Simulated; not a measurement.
# 71Al₂O₃–29SiO₂ (mol %) glass before and after relaxation

A 71Al₂O₃–29SiO₂ (mol %) glass at 2.84 g/cm³. 124 atoms were held at 5000 K as a melt, then quenched to 300 K at 50 K/ps, with the pair potential of Pedone and co-workers (2006). After that cell and atoms were relaxed with PBE, which took the density from 2.84 to 2.89 g/cm³. The plots compare the cell that the potential left with the relaxed one, as smoothed shares.

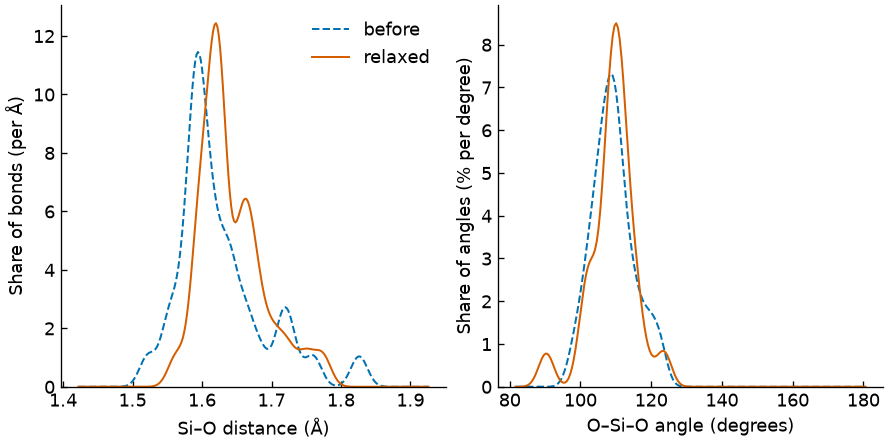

The mean Si–O bond goes from 1.628 to 1.643 Å, and its spread from 0.064 to 0.047 Å. The O–Si–O angles average 109.2° before and 109.2° after, with standard deviations of 5.8° and 6.4°. The relaxation frees 33 meV per atom. No Si atom changes its number of O neighbours.

Values given without a source come from calculations.

Measured cost of the runs behind these results (PBE, Al10Si2O19, 124 atoms, k-mesh 1×1×1, cutoff 420 eV), all on 4 threads of Arm Neoverse V2, shared host:

| run | wall time |
| --- | --- |
| SCF | 15 s |
| cell relaxation | 7.3 min |
